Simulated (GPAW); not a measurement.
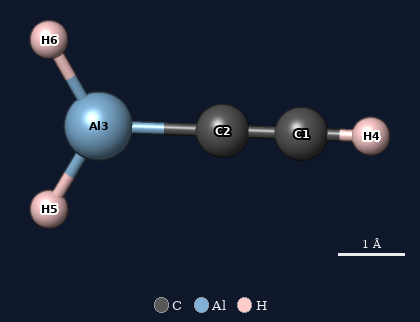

Fig. 1: The structure as given in the input (ball-and-stick view, seen at a tilt; atoms are numbered from 1 in the order of the input). Sticks mark near contacts.

**Run report: C2H3Al, property calculation**

- system: C2H3Al, SMILES C#[C][AlH2]
- method: PBE/real-space grid, scalar-relativistic datasets (GPAW 26.7.0)

The geometry comes from this level: PBE0-D4/def2-TZVP.

### The input (C2H3Al.py)
```python
import numpy as np
from ase.io import read
from ase.units import Debye
from gpaw import GPAW

atoms = read('C2H3Al.xyz')
atoms.center(vacuum=4.5)

calculator = GPAW(mode='fd', h=0.18, xc='PBE', maxiter=150, txt='-')
atoms.calc = calculator

energy = atoms.get_potential_energy()
print(f'Energy = {energy:.5f} eV')
forces = atoms.get_forces()
print('Forces (eV/Ang)')
for symbol, f in zip(atoms.symbols, forces):
    print(f'{symbol:2} {f[0]:9.4f} {f[1]:9.4f} {f[2]:9.4f}')
dipole = atoms.get_dipole_moment() / Debye
print(f'Dipole: {np.linalg.norm(dipole):.3f} D')
homo, lumo = calculator.get_homo_lumo()
print(f'HOMO: {homo:.3f} eV')
print(f'LUMO                    {lumo:.3f} eV')
print(f'Gap                     {lumo - homo:.3f} eV')
```

### File C2H3Al.xyz
```
6

C     -0.792800    -1.637600    -0.298100
C     -0.266100    -0.564200    -0.106200
Al     0.564800     1.124200     0.195000
H     -1.257000    -2.583100    -0.467400
H      1.356700     1.804700    -0.990500
H      0.436600     1.792000     1.621000
```

Machine: 1 thread of Arm Neoverse V2, 24 GiB of memory available, shared host.

Launch command:
```bash
python3 C2H3Al.py
```

### What the program printed
```
__  _  _
 | _ |_)|_||  |
 |__||  | ||/\| - 26.7.0

units:  Angstrom and eV
cores:  1
OpenMP: False

Versions:
  Python: 3.12.14
  ASE:    3.29.0
  Numpy:  2.5.5
  Scipy:  1.18.1
  Libxc:  7.0.0

        _gpaw.cpython-312-aarch64-linux-gnu.so

Input parameters:
  mode=FD(),
  h=0.18,
  maxiter=150,
  xc=XC(name='PBE')

Diagonalizing LCAO Hamiltonian
Converting LCAO to fd mode
         .----------------------------.
        /|                            |
       / |                            |
      /  |                            |
     /   |                            |
    /    |                            |
   /     |                            |
  /      |                            |
 *       |            H               |
 |       |                            |
 |       |            Al              |
 |       |              H             |
 |       |       C C                  |
 |       |     H                      |
 |       .----------------------------.
 |      /                            /
 |     /                            /
 |    /                            /
 |   /                            /
 |  /                            /
 | /                            /
 |/                            /
 *----------------------------*

Atoms  # Å, Bohr magnetons
|   | symbol |        x |        y |        z |    initial magnetic moments |
|---|--------|----------|----------|----------|-----------------------------|
| 0 |      C | 4.964200 | 5.445500 | 5.192400 | ( 0.0000,  0.0000,  0.0000) |
| 1 |      C | 5.490900 | 6.518900 | 5.384300 | ( 0.0000,  0.0000,  0.0000) |
| 2 |     Al | 6.321800 | 8.207300 | 5.685500 | ( 0.0000,  0.0000,  0.0000) |
| 3 |      H | 4.500000 | 4.500000 | 5.023100 | ( 0.0000,  0.0000,  0.0000) |
| 4 |      H | 7.113700 | 8.887800 | 4.500000 | ( 0.0000,  0.0000,  0.0000) |
| 5 |      H | 6.193600 | 8.875100 | 7.111500 | ( 0.0000,  0.0000,  0.0000) |

Unit cell  # Å
| periodic |         x |         y |         z |   lengths |    angles |
|----------|-----------|-----------|-----------|-----------|-----------|
|       no | 11.613700 |  0.000000 |  0.000000 | 11.613700 | 90.000000 |
|       no |  0.000000 | 13.387800 |  0.000000 | 13.387800 | 90.000000 |
|       no |  0.000000 |  0.000000 | 11.611500 | 11.611500 | 90.000000 |

Number of symmetries: 1
Symmetry operations  # r_c * U_cc + t_c -> r_c
|   | kind |            matrix            |
|---|------|------------------------------|
| 0 |  E   |  1, 0, 0,  0, 1, 0,  0, 0, 1 |

BZ-sampling:
  Number of BZ points: 1
  Number of IBZ points: 1

  Monkhorst-Pack size: [1, 1, 1]
  Monkhorst-Pack shift: [0, 0, 0]

K-points  # in reciprocal-cell coordinates
|   |                                coordinates |     weight |
|---|--------------------------------------------|------------|
| 0 | (  0.00000000,   0.00000000,   0.00000000) | 1.00000000 |

Uniform wave function grid shape: (np.int64(63), np.int64(75), np.int64(63))
Spin-components: 1 (collinear spins)
Bands:           13
Projectors:      24
Spin-degeneracy: 2
Datatype:        float64

  Storage: CPU
  Wave functions: 30_958_200 bytes (30_958_200 per core)

Parallelization:
  kpt:    1
  domain: 1
  band:   1

Density:
  Valence electrons: 14.0
  Components: 1
  Grid points: [64 76 64]
  Charge: 0.0  # |e|

Potential:
  Grid points: [64 76 64]

species:
  C:
    name:    Carbon
    Z:       6.0
    valence: 4
    core:    2
    charge:  0.0  # [|e|]
    file:    C.PBE.gz
    compensation charges:
      type: gauss
      rc: 0.20  # [Å]
      lmax: 2
    cutoffs:
      filter: 1.14  # [Å]
      core: 1.14  # [Å]
    projectors
    | kind |    occ | energy [eV] | rcut [Å] |
    |------|--------|-------------|----------|
    |   2s |  2.000 |     -13.751 |    0.635 |
    |   2p |  2.000 |      -5.284 |    0.635 |
    |    s |        |      13.461 |    0.635 |
    |    p |        |      21.927 |    0.635 |
    |    d |        |       0.000 |    0.635 |

    Using partial waves for C as LCAO basis

  Al:
    name:    Aluminium
    Z:       13.0
    valence: 3
    core:    10
    charge:  0.0  # [|e|]
    file:    Al.PBE.gz
    compensation charges:
      type: gauss
      rc: 0.34  # [Å]
      lmax: 2
    cutoffs:
      filter: 1.91  # [Å]
      core: 2.36  # [Å]
    projectors
    | kind |    occ | energy [eV] | rcut [Å] |
    |------|--------|-------------|----------|
    |   3s |  2.000 |      -7.753 |    1.085 |
    |   3p |  1.000 |      -2.712 |    1.085 |
    |    s |        |      19.459 |    1.085 |
    |    p |        |      24.499 |    1.085 |
    |    d |        |       0.000 |    1.085 |

    Using partial waves for Al as LCAO basis

  H:
    name:    Hydrogen
    Z:       1.0
    valence: 1
    core:    0
    charge:  0.0  # [|e|]
    file:    H.PBE.gz
    compensation charges:
      type: gauss
      rc: 0.15  # [Å]
      lmax: 2
    cutoffs:
      filter: 0.85  # [Å]
      core: 0.53  # [Å]
    projectors
    | kind |    occ | energy [eV] | rcut [Å] |
    |------|--------|-------------|----------|
    |   1s |  1.000 |      -6.494 |    0.476 |
    |    s |        |      20.717 |    0.476 |
    |    p |        |       0.000 |    0.476 |

    Using partial waves for H as LCAO basis

Reference energy: -8696.149983  # eV

eigensolver:
  PPCG
  Converge bands: occupied
  niter=2

density mixing:
  MSR1-Mixer
  Pratt-step length: 0.05
  Maximum mixing coefficient: 0.75
  Old densities: 10
  SVD Regularization: 0.005
  Good broyden scale: 1.0
  Trust region scale: 1.0
  Backstep threshold: 4.0
  History deletion threshold: 6.0
  Fourier metric: weight=20.0, sigma=0.015

occupation numbers:
  # Zero width

FastPoissonSolver using
    Stencil: 6*3+1=19 point O(h^6) finite-difference Laplacian
    FFT axes: []
    FST axes: [np.int64(0), np.int64(2), np.int64(1)]

xc functional:
  name: PBE with 2 nearest neighbor stencil
interpolation: tri-quintic # 5. degree polynomial

Initialization done in: 2.120 s

convergence criteria:
- Maximum [total energy] change in last 3 cyles: 0.0005 eV / valence electron
- Maximum integral of absolute [dens]ity change: 0.0001 electrons / valence electron
- Maximum integral of absolute [eigenst]ate change: 4e-08 eV^2 / valence electron
maximum number of iterations: 150

SCF iterations
|iter     |     time |      energy | eigst |  dens |
|---------|----------|-------------|-------|-------|
|iter:   1| 00:00:03 |  -33.243860 | +1.25 |       |
|iter:   2| 00:00:05 |  -32.594610 | -0.00 | -0.51 |
|iter:   3| 00:00:06 |  -29.266021 | +0.69 | -0.55 |
|iter:   4| 00:00:07 |  -29.127174 | +0.46 | -1.16 |
|iter:   5| 00:00:08 |  -29.069958 | -0.59 | -1.34 |
|iter:   6| 00:00:10 |  -29.064820 | -1.40 | -1.65 |
|iter:   7| 00:00:11 |  -29.065509c| -2.31 | -2.18 |
|iter:   8| 00:00:12 |  -29.065560c| -3.12 | -2.62 |
|iter:   9| 00:00:14 |  -29.065564c| -4.13 | -3.36 |
|iter:  10| 00:00:15 |  -29.065564c| -5.05 | -3.81 |
|iter:  11| 00:00:16 |  -29.065564c| -5.59 | -4.27c|
|iter:  12| 00:00:17 |  -29.065564c| -6.32 | -4.60c|
|iter:  13| 00:00:19 |  -29.065564c| -6.89 | -5.24c|
|iter:  14| 00:00:20 |  -29.065564c| -7.45c| -5.43c|

Converged in 14 steps
SCF loop duration: 17.091 s (1.221 s/step)
Energy contributions relative to reference atoms: (reference = -8696.149983)

Energy contributions:
  Kinetic:          32.840017
  Coulomb:         -34.894721
  Zero:              0.154013
  External:          0.000000
  Xc:              -27.164874
  Entropy:           0.000000
  Spinorbit:         0.000000
  ----------------------------
  Free energy:     -29.065564
  Extrapolated:    -29.065564

dipole moment: (-0.052608, -0.108022, -0.019121)  # |e|*Ang

Fermi level: -4.773
Eigenvalues  # (at kpt = [0.000, 0.000, 0.000])
| band index |      eig [eV] | occ [0-2] |
|------------|---------------|-----------|
|          0 |       -18.393 |     2.000 |
|          1 |       -13.460 |     2.000 |
|          2 |       -10.971 |     2.000 |
|          3 |        -8.406 |     2.000 |
|          4 |        -7.666 |     2.000 |
|          5 |        -7.264 |     2.000 |
|          6 |        -6.879 |     2.000 |
|          7 |        -2.667 |     0.000 |
|          8 |        -0.828 |     0.000 |
|          9 |        -0.062 |     0.000 |
|         10 |        -0.037 |     0.000 |
|         11 |         0.064 |     0.000 |
|         12 |         0.395 |     0.000 |

Gap: 4.212 eV
Transition (v -> c):
  (s=0, k=0, n=6, [0.00, 0.00, 0.00]) -> (s=0, k=0, n=7, [0.00, 0.00, 0.00])
No difference between direct/indirect transitions
vacuum-level: 0.000  # V
Energy = -29.06556 eV

Forces  # eV/Ang
|        x |        y |        z |
|----------|----------|----------|
| -0.34451 | -0.72002 | -0.13190 |  # C    0
|  0.38715 |  0.78377 |  0.11999 |  # C    1
|  0.01467 |  0.02966 |  0.01037 |  # Al   2
| -0.09911 | -0.20975 | -0.03465 |  # H    3
|  0.06525 |  0.05691 | -0.09846 |  # H    4
| -0.00699 |  0.05598 |  0.11601 |  # H    5

Force computation time: 0.057  # s
Forces (eV/Ang)
C    -0.3445   -0.7200   -0.1319
C     0.3871    0.7838    0.1200
Al    0.0147    0.0297    0.0104
H    -0.0991   -0.2098   -0.0346
H     0.0652    0.0569   -0.0985
H    -0.0070    0.0560    0.1160
Dipole: 0.584 D
HOMO: -6.879 eV
LUMO                    -2.667 eV
Gap                     4.212 eV
```

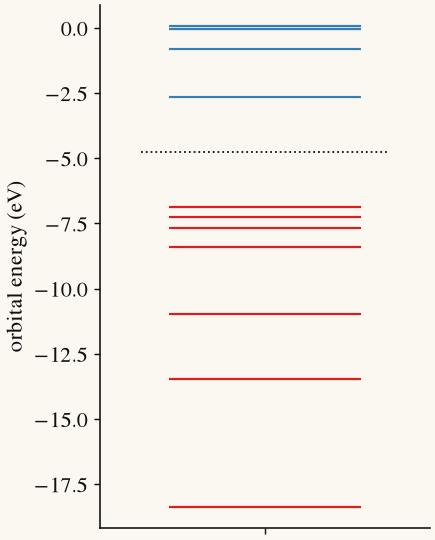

Fig. 2: Orbital energies near the frontier; the dotted line parts filled from empty levels, and levels within 0.02 eV of each other stand side by side. Highest filled −6.88 eV, lowest empty −2.67 eV, 4.21 eV apart.

### Summary

| quantity | value |
| --- | --- |
| outcome | converged |
| energy relative to the program's reference atoms | −29.0656 eV |
| largest force | 0.882 eV/Å |
| HOMO | −6.88 eV |
| LUMO | −2.67 eV |
| dipole moment | 0.58 D |
| wall time | 20 s |
| peak memory | 0.73 GiB |
